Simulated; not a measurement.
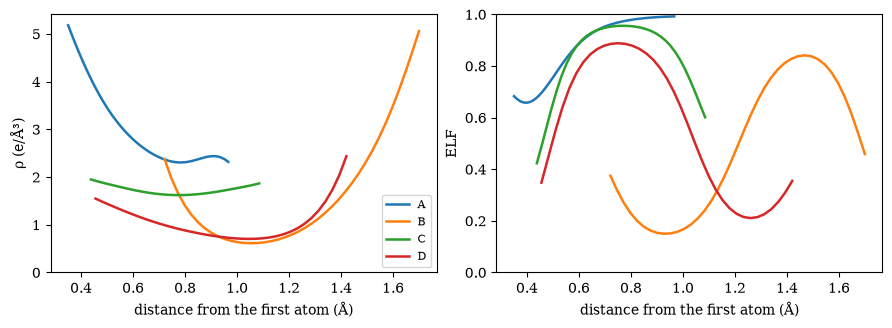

Figure 1: C24H66O20Sn12 (charge +2). Electron density and electron localisation function along straight lines between neighbouring atoms. The curves leave out the atomic cores.

Geometry: r2SCAN-D4/def2-SVP; core potentials replace the inner electrons of Sn.

Level of theory: RKS PBE0-D4/def2-SVP.

C24H66O20Sn12 (charge +2), 122 atoms.

Question: Which curve belongs to which contact (C–C, C–Sn, O–H and Sn–O)? The first atom named is at distance zero.

Answer: Curve A: O–H (0.97 Å): ρ at the midpoint is about 3.6 e/Å³; the ELF climbs to about 1 towards the hydrogen, as it does in any bond to H; an ordinary covalent bond to hydrogen. Curve B: Sn–O (2.06 Å): ρ is about 0.62 e/Å³ halfway; the ELF peaks at about 0.85 in the valence shell of O, 0.6 Å from its nucleus, and drops to about 0.15 between the two atoms. Curve C: C–C (1.52 Å): ρ at the midpoint is about 1.6 e/Å³; the ELF peaks at about 0.95 between the atoms: a shared electron pair. Curve D: C–Sn (2.14 Å): ρ is about 0.71 e/Å³ halfway; the ELF peaks at about 0.90 in the valence shell of C, 0.8 Å from its nucleus, and drops to about 0.20 between the two atoms.

Run time: the PBE0-D4/def2-SVP single point behind this (122 atoms in its input) needed 23 s of wall time on one NVIDIA H100 GPU, with 11 threads of AMD EPYC 7R13. Command: `dft run in.yaml --threads 11 --pin off --events-out ev --progress --plain --max-ram 174080MiB --backend cuda --devices 0, --max-vram 75GiB`. The host was shared with other jobs. The program was a development build.
